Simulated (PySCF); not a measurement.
# C3H6F3OP: what the fields show

```json
{"atom": "C", "x (Å)": "-1.8497", "y (Å)": "0.1281", "z (Å)": "-0.4468"}
{"atom": "P", "x (Å)": "-0.7154", "y (Å)": "-0.1535", "z (Å)": "0.9465"}
{"atom": "O", "x (Å)": "-1.1478", "y (Å)": "0.4325", "z (Å)": "2.2129"}
{"atom": "C", "x (Å)": "0.9437", "y (Å)": "0.5072", "z (Å)": "0.4580"}
{"atom": "C", "x (Å)": "1.6179", "y (Å)": "-0.2997", "z (Å)": "-0.6154"}
{"atom": "F", "x (Å)": "1.7917", "y (Å)": "-1.5777", "z (Å)": "-0.2526"}
{"atom": "F", "x (Å)": "0.9175", "y (Å)": "-0.3233", "z (Å)": "-1.7597"}
{"atom": "F", "x (Å)": "2.8319", "y (Å)": "0.1777", "z (Å)": "-0.9286"}
{"atom": "H", "x (Å)": "-2.8210", "y (Å)": "-0.2652", "z (Å)": "-0.1499"}
{"atom": "H", "x (Å)": "-1.9439", "y (Å)": "1.2049", "z (Å)": "-0.5882"}
{"atom": "H", "x (Å)": "-1.5202", "y (Å)": "-0.3453", "z (Å)": "-1.3653"}
{"atom": "H", "x (Å)": "-0.5017", "y (Å)": "-1.5280", "z (Å)": "0.9885"}
{"atom": "H", "x (Å)": "1.5680", "y (Å)": "0.5003", "z (Å)": "1.3550"}
{"atom": "H", "x (Å)": "0.8284", "y (Å)": "1.5413", "z (Å)": "0.1232"}
```

Geometry: GFN2-xTB.

Method: PySCF 2.14.0, PBE0/pcSseg-1, SCF density, gas phase, non-relativistic.

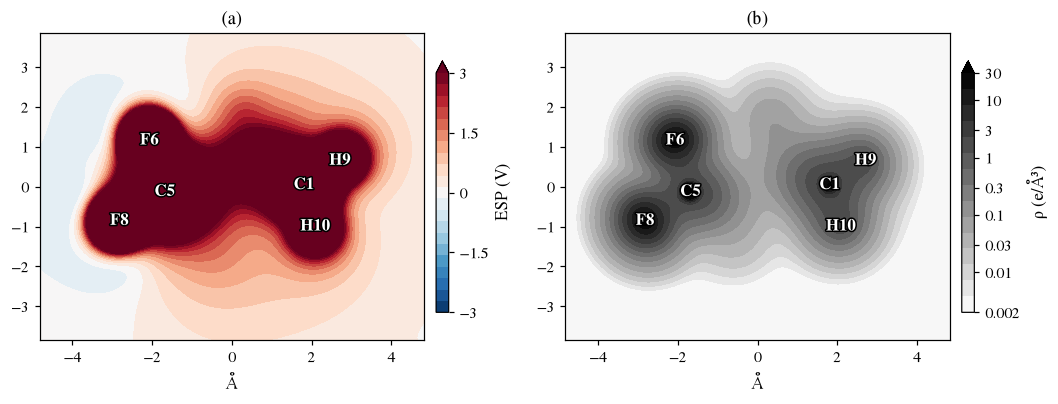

Figure 1. (a) electrostatic potential; (b) total electron density on the plane of atoms F6, C5 and F8.

**What does the map show?**

The plane passes through C, F and H nuclei.
C–F (1.34 Å): ρ at the midpoint is about 2.4 e/Å³.
C–H (1.09 Å): ρ is about 2 e/Å³ halfway.
In this plane, outside the dense part of the molecule, the potential is most negative (−0.4 V) near F8.

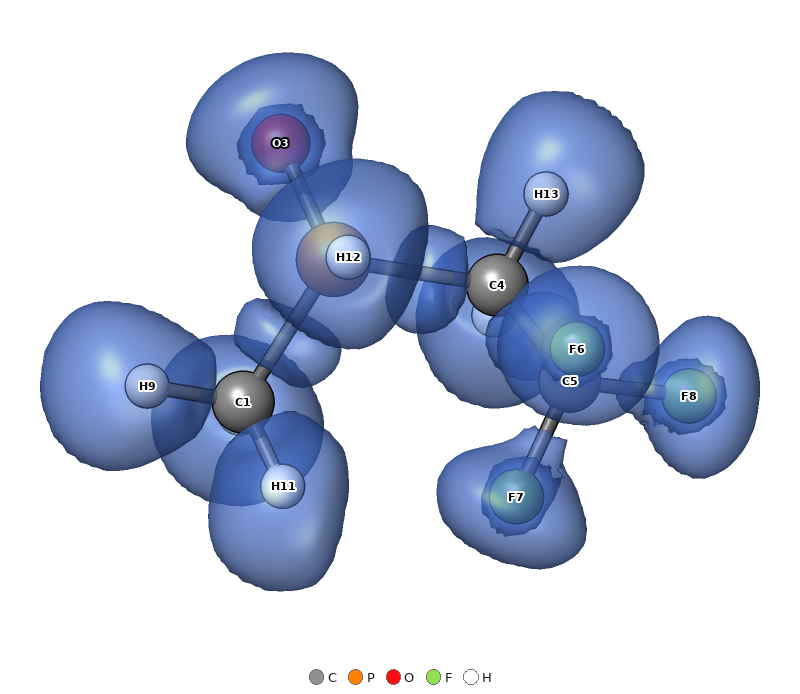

Figure 2. Isosurface of the electron localisation function at 0.75 (blue), seen across its widest extent. Core shells and regions of very low density are left out.

**Where are the electrons localised?**

The ELF exceeds this value in one region between bonded C–C atoms (shared pairs), two regions between bonded C–P atoms (shared pairs), six regions around hydrogen nuclei, three regions on F in which the atom's valence shell and bonds are merged and one region wrapped around O (its lone pairs, merged into a ring or cap). Profiles from the grid: C–F (1.34 Å): the ELF peaks at about 0.85 between the atoms; a polar covalent bond. P–O (1.46 Å): the ELF peaks at about 0.80 between the atoms; a polar covalent bond.

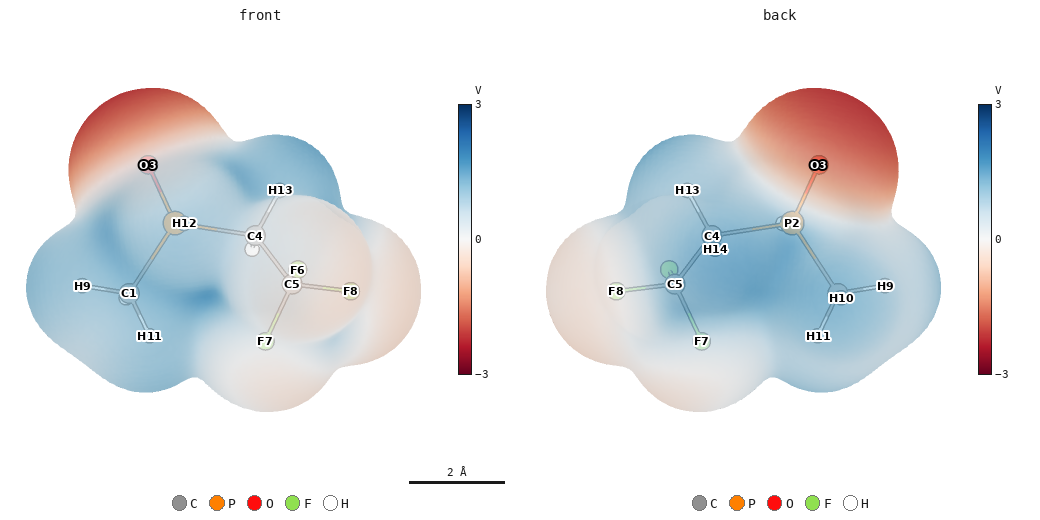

Figure 3. The electrostatic potential painted on the density surface at 0.002 e/bohr³, seen from the front and from behind; red is negative and blue positive.

**Where is the surface potential most negative and most positive?**

The most negative region (about −2.1 V, or −48 kcal/mol for a unit charge) lies over O3, the most positive (about +1.6 V, or +37 kcal/mol for a unit charge) over P2, C5, H10 and H14. O3 is a likely acceptor of a hydrogen bond.

**How polar is the molecule by this calculation?**

Its dipole moment is 2.19 D.

The PBE0/pcSseg-1 NMR shielding run behind this (14 atoms in its input) took 31 s on one thread of Intel Xeon Platinum 8488C, with a peak memory of 0.78 GiB. The host was shared with other jobs.
